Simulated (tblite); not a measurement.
# C2H3F2S (SMILES CS[C](F)F) at GFN1-xTB

What is the energy difference between two shapes of C2H3F2S at GFN1-xTB? The job is set up through a Python script.

The calculation is run with tblite 0.8.0.

### Step 1. The molecule

C2H3F2S: 8 atoms, total charge 0, spin state doublet. As SMILES, `CS[C](F)F`. The coordinates come from a GFN2-xTB relaxation. This is one conformer, not always the lowest.

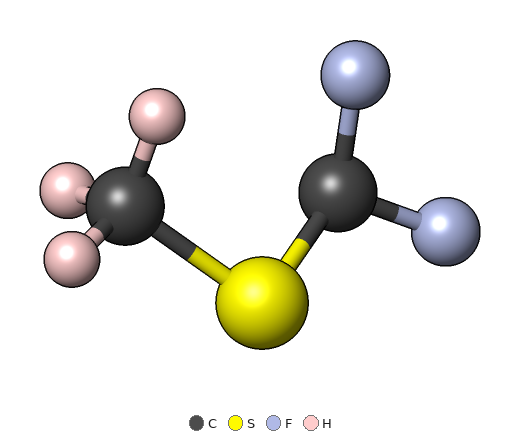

The structure, seen from a chosen angle (carbon dark grey, sulfur yellow, fluorine light blue, hydrogen pink).

### Step 2. Energy and gradient at GFN1-xTB

The input, input.xyz:

```xyz
8

C     -0.860080    -0.616700     0.624590
S      0.663600     0.331220     0.919740
C      1.138860     0.519620    -0.741140
F      0.214870     0.989960    -1.600870
F      2.290610     1.162860    -0.947400
H     -1.499410    -0.071740    -0.062940
H     -0.601520    -1.590330     0.220580
H     -1.346920    -0.724880     1.587450
```

The input, xtb_job.py:

```python
import json
import numpy as np
from tblite.interface import Calculator
from tblite.interface import symbols_to_numbers

symbols = list(map(str, np.loadtxt("input.xyz", skiprows=2, usecols=0, dtype=str, ndmin=1)))
numbers = np.array(symbols_to_numbers(symbols))
positions = np.loadtxt("input.xyz", skiprows=2, usecols=(1, 2, 3), ndmin=2) / 0.5291772

calc = Calculator("GFN1-xTB", numbers, positions, charge=0, uhf=1)
res = calc.singlepoint()

print(f"Energy: {res.get('energy') * 627.5095:.8f} kcal/mol")
eps = np.atleast_2d(res.get("orbital-energies")) * 27.211386
occ = np.atleast_2d(res.get("orbital-occupations"))
filled = occ.sum(axis=0) if eps.shape[0] == 1 else occ[0]
homo = np.nonzero(filled > 0.5)[0].max()
print(f"HOMO {eps[0, homo]:.4f} eV")
if homo + 1 < eps.shape[1]:
    print(f"LUMO {eps[0, homo + 1]:.4f} eV, gap {eps[0, homo + 1] - eps[0, homo]:.4f} eV")
mu = res.get("dipole") * 2.541746
print(f"dipole: {np.linalg.norm(mu):.4f} D, components " + " ".join(f"{c:.4f}" for c in mu))
q = res.get("charges")
g = res.get("gradient")
print("atom     charge      dE/dx        dE/dy        dE/dz   (Eh/bohr)")
for i, s in enumerate(symbols):
    print(f"{s:<2}{i + 1:<3} {q[i]:9.4f} {g[i, 0]:12.7f} {g[i, 1]:12.7f} {g[i, 2]:12.7f}")
print(f"gradient norm {np.linalg.norm(g):.6f} Eh/bohr")
out = {k: np.asarray(res.get(k)).tolist() for k in ("energy", "gradient", "charges", "dipole", "orbital-energies", "orbital-occupations")}
out.update(symbols=symbols, positions=(positions * 0.529177210903).tolist())
json.dump(out, open("results.json", "w"))
```

Run with:

```console
python xtb_job.py
```

Output:

```text
------------------------------------------------------------
  cycle        total energy    energy error   density error
------------------------------------------------------------
      1     -19.62783402944  -1.9714615E+01   4.8558593E-01
      2     -19.73245932785  -1.0462530E-01   2.9876440E-01
      3     -19.73602421975  -3.5648919E-03   1.5575115E-01
      4     -19.74918512304  -1.3160903E-02   4.8039982E-02
      5     -19.75192651575  -2.7413927E-03   2.8630380E-03
      6     -19.75193544039  -8.9246390E-06   1.3403225E-03
      7     -19.75193564497  -2.0457635E-07   7.3334688E-04
      8     -19.75193638198  -7.3700777E-07   2.2531464E-04
      9     -19.75193644290  -6.0921945E-08   1.0867242E-04
     10     -19.75193646433  -2.1431948E-08   1.9529825E-06
------------------------------------------------------------

 total:                                   0.004 sec
Energy: -12394.52777476 kcal/mol
HOMO -9.6946 eV
LUMO -6.0920 eV, gap 3.6025 eV
dipole: 2.7495 D, components -1.7316 -1.5434 1.4763
atom     charge      dE/dx        dE/dy        dE/dz   (Eh/bohr)
C 1     -0.0134   -0.0049839   -0.0037548    0.0001005
S 2     -0.0615   -0.0001185   -0.0013952    0.0011308
C 3      0.3975   -0.0011456    0.0001059    0.0058255
F 4     -0.2411   -0.0016099    0.0010219   -0.0040389
F 5     -0.2268    0.0039600    0.0010684   -0.0036514
H 6      0.0526    0.0016155    0.0010026    0.0005478
H 7      0.0425    0.0017052    0.0016693    0.0006891
H 8      0.0501    0.0005771    0.0002818   -0.0006034
gradient norm 0.011765 Eh/bohr
```

Run time: 0.14 s. Hardware: 1 thread of Arm Neoverse V1, shared host.

### Step 3. The distorted shape: the charge distribution at GFN1-xTB

The input, script.py:

```python
"""GFN1-xTB single point with population analysis"""
import json
import numpy as np
from tblite.interface import Calculator

symbols = ["C", "S", "C", "F", "F", "H", "H", "H"]
numbers = np.array([6, 16, 6, 9, 9, 1, 1, 1])
positions = np.array([  # bohr
    [-1.403035, -1.415195, 0.991473],
    [1.490962, 0.998023, 2.388466],
    [1.993336, 0.585322, -1.092432],
    [0.456233, 1.993582, -3.119197],
    [4.590362, 2.090708, -1.610396],
    [-2.598969, 0.061499, -0.041657],
    [-1.141249, -2.938411, 0.074064],
    [-2.777302, -1.581926, 3.341788],
])

calculator = Calculator("GFN1-xTB", numbers, positions, charge=0, uhf=1)
calculator.add("bond-orders")
calculator.add("molecular-multipoles")
wfn = calculator.singlepoint()

thr = 0.1
print(f"E(total): {wfn.get('energy') * 27.211386:.8f} eV")
eps = np.atleast_2d(wfn.get("orbital-energies")) * 27.211386
occ = np.atleast_2d(wfn.get("orbital-occupations"))
filled = occ.sum(axis=0) if eps.shape[0] == 1 else occ[0]
homo = np.nonzero(filled > 0.5)[0].max()
print("  MO   occupation   energy/eV")
for i in range(max(0, homo - 4), min(eps.shape[1], homo + 5)):
    print(f"{i + 1:4d} {filled[i]:10.4f} {eps[0, i]:12.4f}")
mu = wfn.get("dipole") * 2.541746
print(f"|mu|: {np.linalg.norm(mu):.4f} D, components " + " ".join(f"{c:.4f}" for c in mu))
q = wfn.get("charges")
print("atom     charge    atomic energy/Eh")
for i, (s, e) in enumerate(zip(symbols, wfn.get("energies"))):
    print(f"{s:<2}{i + 1:<3} {q[i]:9.4f} {e:14.6f}")
bo = wfn.get("bond-orders")
bo = bo[..., 0] if bo.ndim == 3 else bo
print("Bond orders above {}:".format(thr))
for i in range(len(symbols)):
    for k in range(i):
        if bo[i, k] > thr:
            print(f"  {symbols[k]}{k + 1}-{symbols[i]}{i + 1}  {bo[i, k]:.3f}")
print("traceless quadrupole (xx xy yy xz yz zz, e bohr^2):", np.round(wfn.get("quadrupole"), 4))
out = {k: np.asarray(wfn.get(k)).tolist() for k in ("energy", "gradient", "charges", "dipole", "orbital-energies", "orbital-occupations", "bond-orders", "energies", "quadrupole")}
out.update(symbols=symbols, positions=(positions * 0.529177210903).tolist())
json.dump(out, open("results.json", "w"))
```

Run with:

```console
python script.py
```

Output:

```text
------------------------------------------------------------
  cycle        total energy    energy error   density error
------------------------------------------------------------
      1     -19.32359012374  -1.9388402E+01   4.5762363E-01
      2     -19.29178486913   3.1805255E-02   4.3618824E-01
      3     -19.51953216898  -2.2774730E-01   2.1579399E-01
      4     -19.56303729016  -4.3505121E-02   1.3028508E-01
      5     -19.57441111232  -1.1373822E-02   3.5941008E-02
      6     -19.57722179621  -2.8106839E-03   5.9595939E-03
      7     -19.57728030698  -5.8510778E-05   2.3037977E-03
      8     -19.57728770221  -7.3952228E-06   1.3592100E-03
      9     -19.57729113137  -3.4291664E-06   4.0151188E-04
     10     -19.57729124619  -1.1481735E-07   3.0190418E-04
     11     -19.57729146782  -2.2162720E-07   4.0885442E-05
     12     -19.57729147108  -3.2603005E-09   4.9564540E-06
------------------------------------------------------------

 total:                                   0.004 sec
E(total): -532.72523505 eV
  MO   occupation   energy/eV
  12     2.0000     -14.2218
  13     2.0000     -13.9115
  14     2.0000     -13.5166
  15     2.0000     -12.9261
  16     1.0000     -11.6159
  17     0.0000      -8.9875
  18     0.0000      -7.0918
  19     0.0000      -6.5955
  20     0.0000      -5.2851
|mu|: 4.5047 D, components -2.7841 -2.1461 2.8170
atom     charge    atomic energy/Eh
C 1     -0.0088      -2.077662
S 2      0.0004      -3.699998
C 3      0.3707      -1.917872
F 4     -0.2481      -5.190997
F 5     -0.2862      -5.202118
H 6      0.0604      -0.502988
H 7      0.0698      -0.502545
H 8      0.0418      -0.483112
Bond orders above 0.1:
  S2-C3  0.905
  C1-F4  0.991
traceless quadrupole (xx xy yy xz yz zz, e bohr^2): [-2.7109 -4.7519  1.6961  4.7678  7.6055  1.0148]
```

It took 0.14 s on 1 thread of Arm Neoverse V1, shared host.

Atomic charges (e):

| atom | Mulliken |
| --- | --- |
| C1 | -0.009 |
| S2 | +0.000 |
| C3 | +0.371 |
| F4 | -0.248 |
| F5 | -0.286 |
| H6 | +0.060 |
| H7 | +0.070 |
| H8 | +0.042 |

### Step 4. Summary of results

At GFN1-xTB:

| quantity | value |
| --- | --- |
| first shape: total energy | -19.75194 Eh |
| first shape: dipole moment | 2.75 D |
| first shape: HOMO energy (α spin) | -9.69 eV |
| first shape: LUMO energy (α spin) | -6.09 eV |
| first shape: largest force on an atom | 0.321 eV/Å |
| distorted shape: total energy | -19.57729 Eh |
| distorted shape: dipole moment | 4.50 D |
| distorted shape: HOMO energy (α spin) | -11.62 eV |
| distorted shape: LUMO energy (α spin) | -8.99 eV |
| distorted shape: largest force on an atom | 12.809 eV/Å |
| energy change with the atoms displaced | 4.752 eV |

In words: With the atoms displaced the energy rises by 4.75 eV (110 kcal/mol). The first shape isn't relaxed at this level, so the change isn't measured from a minimum. The largest force (first shape) is 0.32 eV/Å: the shape isn't a stationary point for this species at this level.
